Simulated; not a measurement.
# Sc3TiSe: one candidate of a structure search, part 2 of 3

The task: take a trial cell of Sc3TiSe to zero force and stress.

DFT PBE, scalar-relativistic, plane waves, PAW. Earlier steps stand in the parts before.

### 3 Rough relaxation on the coarse mesh

Input file input.yaml:

```yaml
crystal:
  lattice:
    - [5.21359571, 0.0, 0.0]
    - [-2.60679786, 4.51510633, 0.0]
    - [0.0, 0.0, 4.16247337]
  atoms:
    - { symbol: Sc, position: [0.46233546, 0.0, 0.0] }
    - { symbol: Sc, position: [0.0, 0.46233546, 0.0] }
    - { symbol: Sc, position: [0.53766454, 0.53766454, 0.0] }
    - { symbol: Ti, position: [0.0, 0.0, 0.0], spin: 1.0 }
    - { symbol: Se, position: [0.0, 0.0, 0.5] }
basis:
  ecutwfc: 420
kpoints:
  mp_grid: { grid: [6, 6, 4] }
hamiltonian:
  xc: pbe
scf:
  occupations: { method: gaussian, width: 0.1 }
  lower_state_search: "off"
output:
  forces: true
  stress: true
  eigenvalues: true
  populations: true
magnetization:
  spin_polarized: true
relax:
  adjacent_minimum: "off"
  f_tol: 0.04
  max_steps: 70
  cell: { stress_tol: 0.4 }
```

The run is started by

```
$ dft run input.yaml --threads 1 --pin off --max-ram 2560MiB --backend cpu --events-out ev --progress --plain --runs-dir out
```

Output:

```text
Warning: RAYON_NUM_THREADS=1 ignored (pool sized by the plan → 1); use --threads N
Engine: dft, x86_64-unknown-linux-gnu
Pseudopotentials: kind: paw
Pseudopotential: Sc, paw, valence charge 11, recommended cutoff 420 eV (normal), Sc.paw
Pseudopotential: Ti, paw, valence charge 12, recommended cutoff 420 eV (normal), Ti.paw
Pseudopotential: Se, paw, valence charge 16, recommended cutoff 420 eV (normal), Se.paw
Functional definition: PBE
  parameter kappa = 0.804
  parameter beta = 0.06672455060314922
  exchange = pbe_x(kappa = kappa, mu = beta*pi^2/3)
  correlation = pbe_c(beta = beta)
Crystal: 5 atoms, lattice volume = 97.984 Å³
Basis set: ecut = 420 eV, 1903 PW (Γ), exchange–correlation on 72×72×60 points (8 copies of the dense FFT grid, shifted against one another)
Bands: 38, of which v1, the nominal top of the filled ones, is band 31 counted from 1 (30 counted from 0)
Symmetry: 12 space group operations
Space group: P-62m (ITA 189), of the structure as read, at distance tolerance 4.6e-5 Å
Magnetic group: BNS 189.221 (UNI 1451), of the structure as read, at distance tolerance 4.6e-5 Å
k-points: 21 of 144 (time reversal used)
Non-local potential: Sc, projectors of the file, l = 0: 3, l = 1: 2, l = 2: 3, l = 3: 1
Non-local potential: Ti, projectors of the file, l = 0: 3, l = 1: 2, l = 2: 3, l = 3: 1
Non-local potential: Se, projectors of the file, l = 0: 2, l = 1: 2, l = 2: 3, l = 3: 1
PAW form: soft (Blöchl's): semilocal exchange-correlation on the pseudo side does not see the compensation charge
PAW one-centre angular grid: Sc, 590 points (default); XC on 64 Gauss nodes
PAW one-centre angular grid: Ti, 590 points (default); XC on 64 Gauss nodes
PAW one-centre angular grid: Se, 590 points (default); XC on 64 Gauss nodes
Initial density: superposition of atomic densities (chi_scale 0.1, normalization cell, long waves kept (reshape's long-wave potential 0.00 eV rms))
Starting moments: Σ|m| = 1 μB on 1 of 5 sites
Initial wavefunctions: pseudopotential atomic-orbital guess
Functional: x = pbe(κ = 0.804, μ = 0.2195149727645171), c = pbe(β = 0.06672455060314922)
SCF iter   1: F=—  HF=-14380.311506 eV  |F-HF|=—  |Δ(HF+E_count)|=         —  Δρ=8.74e-2 (↑6.41e-2 ↓8.74e-2)  dr2=5.03e1  dr2_m=2.31e-1  M=0.297 μB ∫|m|=0.612 μB  β_m=0.30  ethr=3.10e-3  ⟨swp⟩=5.1  Hψ=5901  notcnv=0
preconditioner: auto → Kerker (q_TF=auto, 2.521 Å⁻¹)  [metal: Δε(μ)=0.017 eV  Ē_g=4.191 eV  σ=0.100 eV  W_gap=0.09  n_scr=26 (ndim 8)  ℏωp=16.4 eV  f_vac=0.000  D(μ)=5.63/eV (n_scr^D=58)]
spin=Collinear: Kerker preconditioning applied to the charge; magnetization (m = ρ↑ − ρ↓) channel mixes plain (no charge-response kernel on spin).
SCF iter   2: F=—  HF=-14374.745617 eV  |F-HF|=—  |Δ(HF+E_count)|=    5.57e0  Δρ=4.75e-2 (↑4.75e-2 ↓4.06e-2)  dr2=1.87e1  dr2_m=2.22e-1  M=0.316 μB ∫|m|=0.387 μB  β_m=0.30  ethr=3.10e-3  ⟨swp⟩=3.4  Hψ=3855  notcnv=0  defer=67
SCF iter   3: F=—  HF=-14372.569612 eV  |F-HF|=—  |Δ(HF+E_count)|=    2.18e0  Δρ=3.14e-2 (↑2.68e-2 ↓3.14e-2)  dr2=8.86e0  dr2_m=1.41e-1  M=0.125 μB ∫|m|=0.329 μB  β_m=0.30  ethr=3.10e-3  ⟨swp⟩=2.9  Hψ=2495  notcnv=0  defer=67
SCF iter   4: F=—  HF=-14370.296915 eV  |F-HF|=—  |Δ(HF+E_count)|=    2.27e0  Δρ=1.64e-2 (↑1.58e-2 ↓1.64e-2)  dr2=1.03e0  dr2_m=9.10e-2  M=0.107 μB ∫|m|=0.248 μB  β_m=0.30  ethr=3.10e-3  ⟨swp⟩=3.5  Hψ=2883  notcnv=0  defer=69
SCF iter   5: F=—  HF=-14370.079022 eV  |F-HF|=—  |Δ(HF+E_count)|=   2.18e-1  Δρ=1.35e-2 (↑1.35e-2 ↓7.39e-3)  dr2=2.30e-1  dr2_m=5.66e-2  M=0.116 μB ∫|m|=0.189 μB  β_m=0.30  ethr=1.68e-3  ⟨swp⟩=3.1  Hψ=3522  notcnv=0  defer=60
SCF iter   6: F=—  HF=-14370.057496 eV  |F-HF|=—  |Δ(HF+E_count)|=   2.15e-2  Δρ=7.82e-3 (↑7.82e-3 ↓5.46e-3)  dr2=4.45e-2  dr2_m=3.29e-2  M=0.102 μB ∫|m|=0.163 μB  β_m=0.30  ethr=3.77e-4  ⟨swp⟩=2.0  Hψ=2197  notcnv=0  defer=60
SCF iter   7: F=—  HF=-14370.055792 eV  |F-HF|=—  |Δ(HF+E_count)|=   1.70e-3  Δρ=6.35e-3 (↑3.77e-3 ↓6.35e-3)  dr2=2.00e-2  dr2_m=1.95e-2  M=0.085 μB ∫|m|=0.139 μB  β_m=0.30  ethr=7.29e-5  ⟨swp⟩=2.0  Hψ=3120  notcnv=0  defer=61
SCF iter   8: F=—  HF=-14370.058598 eV  |F-HF|=—  |Δ(HF+E_count)|=   2.81e-3  Δρ=4.42e-3 (↑3.11e-3 ↓4.42e-3)  dr2=6.26e-3  dr2_m=1.22e-2  M=0.072 μB ∫|m|=0.117 μB  β_m=0.30  ethr=3.28e-5  ⟨swp⟩=2.0  Hψ=3072  notcnv=0  defer=61
Mixer restart at iter 8: flushing history
spin-set hold released at iteration 8 (site moments contracting): the magnetisation degrees of freedom join the quasi-Newton model from the next iteration; the mixer history was flushed
SCF iter   9: F=—  HF=-14370.058921 eV  |F-HF|=—  |Δ(HF+E_count)|=   3.23e-4  Δρ=3.08e-3 (↑2.90e-3 ↓3.08e-3)  dr2=1.56e-3  dr2_m=7.76e-3  M=0.060 μB ∫|m|=0.098 μB  β_m=0.65  ethr=1.03e-5  ⟨swp⟩=2.0  Hψ=2448  notcnv=0  defer=61
SCF iter  10: F=—  HF=-14370.062604 eV  |F-HF|=—  |Δ(HF+E_count)|=   3.68e-3  Δρ=2.03e-3 (↑3.62e-4 ↓2.03e-3)  dr2=8.34e-3  dr2_m=8.46e-4  M=0.029 μB ∫|m|=0.045 μB  β_m=0.61  ethr=2.56e-6  ⟨swp⟩=2.5  Hψ=2948  notcnv=0  defer=61
SCF iter  11: F=—  HF=-14370.062302 eV  |F-HF|=—  |Δ(HF+E_count)|=   3.02e-4  Δρ=5.16e-4 (↑5.16e-4 ↓1.62e-4)  dr2=3.64e-4  dr2_m=7.41e-5  M=0.014 μB ∫|m|=0.021 μB  β_m=0.59  ethr=2.56e-6  ⟨swp⟩=2.5  Hψ=2893  notcnv=0  defer=61
SCF iter  12: F=—  HF=-14370.062352 eV  |F-HF|=—  |Δ(HF+E_count)|=   5.00e-5  Δρ=1.55e-4 (↑1.55e-4 ↓1.17e-4)  dr2=2.31e-5  dr2_m=1.21e-5  M=0.009 μB ∫|m|=0.012 μB  β_m=0.79  ethr=5.97e-7  ⟨swp⟩=2.2  Hψ=2333  notcnv=0  defer=61
SCF iter  13: F=—  HF=-14370.062387 eV  |F-HF|=—  |Δ(HF+E_count)|=   3.44e-5  Δρ=3.08e-5 (↑2.44e-5 ↓3.08e-5)  dr2=3.70e-6  dr2_m=2.90e-7  M=0.003 μB ∫|m|=0.004 μB  β_m=0.90  ethr=3.79e-8  ⟨swp⟩=2.4  Hψ=2888  notcnv=0  defer=61
SCF iter  14: F=—  HF=-14370.062388 eV  |F-HF|=—  |Δ(HF+E_count)|=   1.25e-6  Δρ=1.00e-5 (↑1.00e-5 ↓7.17e-6)  dr2=2.77e-7  dr2_m=2.78e-8  M=0.002 μB ∫|m|=0.002 μB  β_m=0.90  ethr=6.07e-9  ⟨swp⟩=2.1  Hψ=2268  notcnv=0  defer=61
iter 15 did not close the SCF: its close was put off for a magnetic moment that had not settled (scf_convergence_deferred on its scf_iter line)
SCF iter  15: F=-14370.062388 eV  HF=-14370.062388 eV  |F-HF|=3.34e-8  |Δ(HF+E_count)|=   1.77e-7  Δρ=4.58e-6 (↑4.58e-6 ↓4.07e-6)  dr2=2.12e-8  dr2_m=1.49e-8  M=0.001 μB ∫|m|=0.001 μB  β_m=0.95  ethr=1.64e-10  ⟨swp⟩=12.0  Hψ=7692  notcnv=0
iter 16 did not close the SCF: its close was put off for a magnetic moment that had not settled (scf_convergence_deferred on its scf_iter line)
SCF iter  16: F=-14370.062388 eV  HF=-14370.062388 eV  |F-HF|=9.46e-9  |Δ(HF+E_count)|=   8.63e-8  Δρ=1.90e-6 (↑1.90e-6 ↓1.84e-6)  dr2=5.00e-10  dr2_m=3.01e-9  M=0.001 μB ∫|m|=0.001 μB  β_m=0.97  ethr=3.48e-11  ⟨swp⟩=2.0  Hψ=4881  notcnv=0
iter 17 did not close the SCF: its close was put off for a magnetic moment that had not settled (scf_convergence_deferred on its scf_iter line)
SCF iter  17: F=-14370.062388 eV  HF=-14370.062388 eV  |F-HF|=2.12e-9  |Δ(HF+E_count)|=   2.39e-8  Δρ=8.74e-7 (↑7.69e-7 ↓8.74e-7)  dr2=1.42e-10  dr2_m=5.77e-10  M=0.000 μB ∫|m|=0.000 μB  β_m=0.99  ethr=1.00e-12  ⟨swp⟩=1.0  Hψ=4987  notcnv=0
iter 18 did not close the SCF: its close was put off for a magnetic moment that had not settled (scf_convergence_deferred on its scf_iter line)
SCF iter  18: F=-14370.062388 eV  HF=-14370.062388 eV  |F-HF|=2.24e-10  |Δ(HF+E_count)|=   6.12e-9  Δρ=3.86e-7 (↑3.86e-7 ↓3.75e-7)  dr2=1.18e-10  dr2_m=1.15e-10  M=0.000 μB ∫|m|=0.000 μB  β_m=0.99  ethr=1.00e-12  ⟨swp⟩=1.1  Hψ=4828  notcnv=0
SCF iter  19: F=-14370.062388 eV  HF=-14370.062388 eV  |F-HF|=1.89e-10  |Δ(HF+E_count)|=   1.21e-9  Δρ=2.24e-7 (↑2.24e-7 ↓1.97e-7)  dr2=2.39e-10  dr2_m=1.18e-11  M=0.000 μB ∫|m|=0.000 μB  ethr=1.00e-12  ⟨swp⟩=1.1  Hψ=4617  notcnv=0
WARN: the starting moments were not kept: the SCF closed with an absolute magnetisation of 3.6e-5 μB, where they sum to 1 μB in size (1 site). That is at most 0.1 of that sum. Measured as dr2_m measures the in/out step, that magnetisation stands 5.0e-11 eV from none, at or under the dr2_threshold of 1.0e-7 eV: it is no larger than a step whose dr2_m would equal this threshold. The system may hold no moment; this SCF shows only that its start led to no more than that. To try another start: raise the starting moments (crystal.atoms[].spin, magnetization.per_species, magnetization.initial_magnetization, or on a non-collinear deck that types none of these the spinor_matrix: blocks that start its atoms; where the total moment is fixed, keep their sum and leave initial_magnetization as it is; typed ones take the place of any that the run laid by itself, positive ones on a crystal's lanthanoids without a Hubbard term where scf.initial_density.shell_occupations: [] is typed) or, if the notice of its spin-set hold's release reads "site moments contracting" or "site moments show no strong build", lengthen the hold (scf.mixing.spin_hold: { on: { confirm: 4 } }). Each may lead to a state that holds a moment. A second SCF, from the converged charge density, with the starting moments and any scf.initial_density.shell_occupations laid on it anew, would have followed, and was not run: the deck does not ask for one (magnetization.retry_lost_moments is false, the default). To let it run, set magnetization.retry_lost_moments: true and run the deck again, where that key's refused combinations let it; where memory then withholds it, that run's warning says so.
SCF 1 converged in 19 iterations: F = -14370.062388 eV  dr2 = 2.39e-10
relax step   1: F+E_penalty+E_count = -14370.06238810 eV  Δ(F+E_penalty+E_count) = +0.000e0 eV  max|allowed force component| = 2.843e-1 eV/Å  Δτ_max = 0.0000 Å  P = +33.242 GPa  Ω = 97.984 Å³  (19 SCF iters, dr2 threshold 1.00e-7 eV, accepted)
[... from here on, the SCF cycles and remarks between the steps are left out ...]
relax step   2: F+E_penalty+E_count = -14372.01361291 eV  Δ(F+E_penalty+E_count) = -1.951e0 eV  max|allowed force component| = 3.184e-1 eV/Å  Δτ_max = 0.0074 Å  P = +19.381 GPa  Ω = 109.915 Å³  energy of the carried Pulay correction = -2.573e-3 eV  (10 SCF iters, dr2 threshold 5.00e-7 eV, accepted)
relax step   3: F+E_penalty+E_count = -14373.30891531 eV  Δ(F+E_penalty+E_count) = -1.295e0 eV  max|allowed force component| = 2.590e-1 eV/Å  Δτ_max = 0.0184 Å  P = +9.136 GPa  Ω = 124.700 Å³  energy of the carried Pulay correction = -5.382e-3 eV  (11 SCF iters, dr2 threshold 5.00e-7 eV, accepted)
relax step   4: F+E_penalty+E_count = -14373.86887209 eV  Δ(F+E_penalty+E_count) = -5.600e-1 eV  max|allowed force component| = 1.691e-1 eV/Å  Δτ_max = 0.0556 Å  P = +2.118 GPa  Ω = 140.147 Å³  energy of the carried Pulay correction = -7.952e-3 eV  (14 SCF iters, dr2 threshold 5.00e-7 eV, accepted)
relax step   5: F+E_penalty+E_count = -14373.93680222 eV  Δ(F+E_penalty+E_count) = -6.793e-2 eV  max|allowed force component| = 1.103e-1 eV/Å  Δτ_max = 0.0587 Å  P = +0.046 GPa  Ω = 146.070 Å³  energy of the carried Pulay correction = -8.853e-3 eV  (15 SCF iters, dr2 threshold 5.00e-7 eV, accepted)
relax step   6: F+E_penalty+E_count = -14373.94875437 eV  Δ(F+E_penalty+E_count) = -1.195e-2 eV  max|allowed force component| = 3.860e-3 eV/Å  Δτ_max = 0.0688 Å  P = +0.169 GPa  Ω = 145.968 Å³  energy of the carried Pulay correction = -8.837e-3 eV  (9 SCF iters, dr2 threshold 5.00e-7 eV, accepted)
relax step   7: F+E_penalty+E_count = -14373.95099069 eV  Δ(F+E_penalty+E_count) = -2.236e-3 eV  max|allowed force component| = 9.317e-5 eV/Å  Δτ_max = 0.0022 Å  P = -0.015 GPa  Ω = 146.353 Å³  energy of the carried Pulay correction = -8.895e-3 eV  (12 SCF iters, dr2 threshold 5.00e-7 eV, accepted)
relax step   8: F+E_penalty+E_count = -14374.02082476 eV  Δ(F+E_penalty+E_count) = -6.983e-2 eV  max|allowed force component| = 9.377e-5 eV/Å  Δτ_max = 0.0000 Å  P = +0.924 GPa  Ω = 146.353 Å³  stress off target by 9.76e-1 GPa  SCF on the basis re-selected at this cell (its energy is not comparable with the rows above)  (9 SCF iters)
relax step   9: F+E_penalty+E_count = -14374.03002717 eV  Δ(F+E_penalty+E_count) = -9.202e-3 eV  max|allowed force component| = 3.289e-4 eV/Å  Δτ_max = 0.0001 Å  P = +0.221 GPa  Ω = 148.986 Å³  energy of the carried Pulay correction = -3.021e-4 eV  (13 SCF iters, dr2 threshold 5.00e-7 eV, accepted)
relax step  10: F+E_penalty+E_count = -14374.03032310 eV  Δ(F+E_penalty+E_count) = -2.959e-4 eV  max|allowed force component| = 3.289e-4 eV/Å  Δτ_max = 0.0000 Å  P = +0.218 GPa  Ω = 148.986 Å³  stress off target by 2.50e-1 GPa  SCF on the basis re-selected at this cell (its energy is not comparable with the rows above)  (8 SCF iters)
basis re-selected at this cell: Δ(F+E_penalty+E_count) = -2.959e-4 eV, ΔP = -0.003 GPa vs the last step (what re-selecting the basis moved, of the pressure what is left beyond the Pulay correction that the steps carried, after the strain that the cell walked since its last selection, with what the two solves' SCF thresholds leave and, on support functions, any second-order correction that the steps lacked; it is no measure of the basis error at this ecutwfc). This SCF's stress stands 2.50e-1 GPa from its target on what of the cell is left free (relax.cell.stress_tol is 4.00e-1 GPa) and its largest allowed force component is 3.29e-4 eV/Å (relax.f_tol is 4.00e-2 eV/Å): within both
SCF converged after 8 iterations
an eigenvalue changed by more than its tolerance at an iteration that met the thresholds in force, so the SCF went on 1 time: the last check found none over its tolerance
Magnetization: -0.0001 μB (30.5000 up, 30.5000 down)
Absolute magnetization: 0.0001 μB (∫|ρ↑−ρ↓|, with the PAW one-centre terms)
Spin contamination: 0.0000 ħ² per cell (⟨S²⟩ above its minimum at these occupations)
Per-site moments (μB) at R_I (Å): [(-4.2312194039938603e-7, 1.2462646936946606), (-4.2312194060896564e-7, 1.2462646936946602), (-4.231219406104142e-7, 1.2462646936946598), (-3.310940636394264e-5, 0.9716601415171039), (2.040611566298884e-6, 0.9716601415171039)]
Free energy (F): -14374.030323 eV
Harris-Foulkes:  -14374.030323 eV  (|F-HF|=1.09e-11)
Internal energy: -14373.989344 eV  (E = F + TS)
E sigma→0 (E₀):  -14374.009834 eV
Entropy (-TS):   -0.040979 eV (-8.196 meV/atom)
Fermi energy:    7.192881 eV
--- Per-component energies (eV) ---
  E_band       = -1228.373202
  E_kinetic    = 1172.471055
  E_local      = -7512.475483  (includes V_loc(G=0)·N_el)
  E_nonlocal   = -331.918092
  E_hartree    = 3175.550653
  E_xc         = -511.479210
  E_vxc        = -603.358166  (∫ρ·V_xc dr)
  E_paw        = -5827.889652  (= ΣΔE_a)
  E_vpaw       = -304.193212  (= ΣTr[D̂ρ^β])
  E_aug_tail   = -0.000459  (compensation charges beyond the density's cutoff)
  E_ewald      = -4538.248158
  E_smearing   = -0.040979  (= −TS)
  E_closure    = -0.000000  (closes the sum)
  Σ components = -14374.030323   (vs F -14374.030323, Δ=0.00e0)
--- Forces (eV/Å), atoms counted from 1 ---
  atom   1  Sc     0.00032889     0.00000000     0.00000000
  atom   2  Sc    -0.00016444     0.00028482    -0.00000000
  atom   3  Sc    -0.00016444    -0.00028482     0.00000000
  atom   4  Ti    -0.00000000     0.00000000    -0.00000000
  atom   5  Se     0.00000000    -0.00000000     0.00000000
  max |Σ_I F_I| component: 4.69e-20 eV/Å
--- Stress (GPa, compression-positive) ---
        0.249778       0.000000       0.000000
        0.000000       0.249778       0.000000
        0.000000       0.000000       0.154937
  P = ⅓ Tr σ = 0.2182 GPa (2.182 kbar)
--- Band table (eV; the first three rows and the last of 42) ---
  k-point 0 ↑: bands = ["-49.4352", "-42.6859", "-42.6124", "-42.6124", "-41.1643", "-41.1643", "-41.0966", "-41.0966", "-41.0942", "-25.8085", "-25.7527", "-25.7527", "-21.5048", "-21.4846", "-21.4161", "-21.4161", "-21.3518", "-21.3518", "-21.0923", "-20.9543", "-20.9543", "-6.3961", "3.3824", "4.0557", "4.0557", "4.1171", "5.7142", "5.7142", "5.7942", "6.6848", "6.6848", "7.0019", "7.1508", "8.4342", "8.4574", "8.4574", "8.5311", "8.5311"]
[... 3 lines left out ...]
--- Relaxed structure (8 steps of the walk, 8 accepted, 2 SCFs on fresh bases) ---
  F+E_penalty+E_count = -14374.03032310 eV   max|allowed force component| = 3.289e-4 eV/Å   (the final SCF, on the basis selected at the relaxed cell)
  cell:  # Å, volume = 148.9863 Å³
    - [6.0429310875724775, 3.3459516447085816e-9, 2.8060469032270365e-17]
    - [-3.0214655466839178, 5.233331833483516, -1.403023452959061e-17]
    - [2.2403147768341355e-17, -7.474502504712052e-35, 4.7110794740223225]
  atoms:
    - { symbol: Sc, position: [0.49996395764025825, 7.511213035299885e-19, 8.720908722563458e-19] }
    - { symbol: Sc, position: [7.136635085770123e-36, 0.49996395764025814, -4.360454365463539e-19] }
    - { symbol: Sc, position: [0.5000360423597421, 0.500036042359742, -4.36045435709993e-19] }
    - { symbol: Ti, position: [4.0100090849095283e-19, 3.36178802863437e-19, 2.7288110134105646e-34] }
    - { symbol: Se, position: [4.0100090849095393e-19, 3.3617880286343713e-19, 0.5000000000000001] }
--- Löwdin populations: 5 sites ---
  site symbol       q [e]    m [muB]
     0     Sc     10.7401    -0.0000
     1     Sc     10.7401    -0.0000
     2     Sc     10.7401    -0.0000
     3     Ti     11.9112    -0.0001
     4     Se     16.3709     0.0000
  spilling = 0.008158 (of n_electrons = 61.000000)
```

Run time: 2.4 min. Hardware: 1 thread of Intel Xeon Platinum 8488C (Sapphire Rapids), shared host; peak memory 0.59 GiB.

The steps of the relaxation:

| step | energy from step 1 (eV/cell) | largest force component (eV/Å) | pressure (GPa) | volume (Å³) |
| --- | --- | --- | --- | --- |
| 1 | 0.0000 | 0.2843 | 33.24 | 97.98 |
| 2 | -1.9512 | 0.3184 | 19.38 | 109.91 |
| 3 | -3.2465 | 0.2590 | 9.14 | 124.70 |
| 4 | -3.8065 | 0.1691 | 2.12 | 140.15 |
| 5 | -3.8744 | 0.1103 | 0.05 | 146.07 |
| 6 | -3.8864 | 0.0039 | 0.17 | 145.97 |
| 7 | -3.8886 | 0.0001 | -0.01 | 146.35 |
| 8 | -3.9584 | 0.0001 | 0.92 | 146.35 |
| 9 | -3.9676 | 0.0003 | 0.22 | 148.99 |
| 10 | -3.9679 | 0.0003 | 0.22 | 148.99 |

Step 1 is the start. Steps 8, 10 each repeat the geometry before them on a plane-wave basis chosen anew, so the energy can jump there without any move.

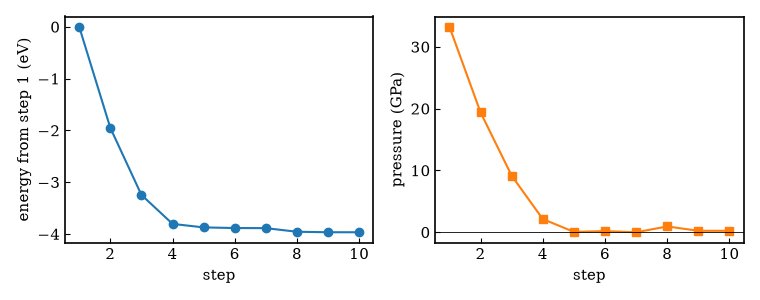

Energy and pressure along the relaxation.

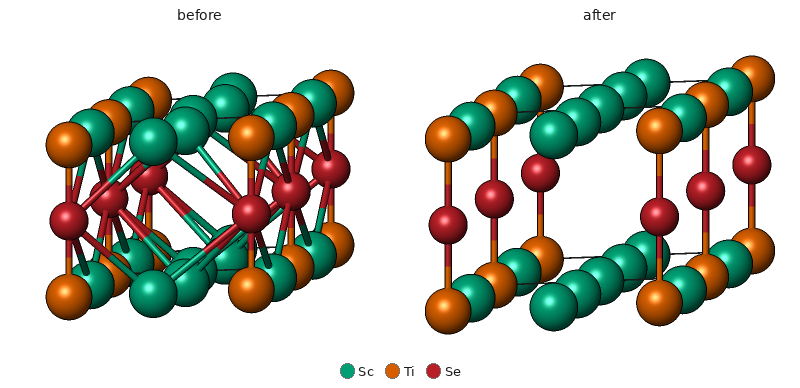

The structure before (left) and after (right) the relaxation, drawn at the same scale.

|  | before | after | change |
| --- | --- | --- | --- |
| a (Å) | 5.214 | 6.043 | +15.9 % |
| b (Å) | 5.214 | 6.043 | +15.9 % |
| c (Å) | 4.162 | 4.711 | +13.2 % |
| volume (Å³/atom) | 19.60 | 29.80 | +52.1 % |
| shortest distance (Å) | 2.081 | 2.356 | +13.2 % |
| space group (0.01 Å) | P-62m | P6/mmm | changed |

By site:

```csv
atom,Löwdin electrons
Sc1,10.74
Sc2,10.74
Sc3,10.74
Ti4,11.91
Se5,16.37
```

The Löwdin counts miss 0.50 of the 61 electrons, which the atomic orbitals do not span, so they are no charges.

(Part 2 of 3 ends here.)
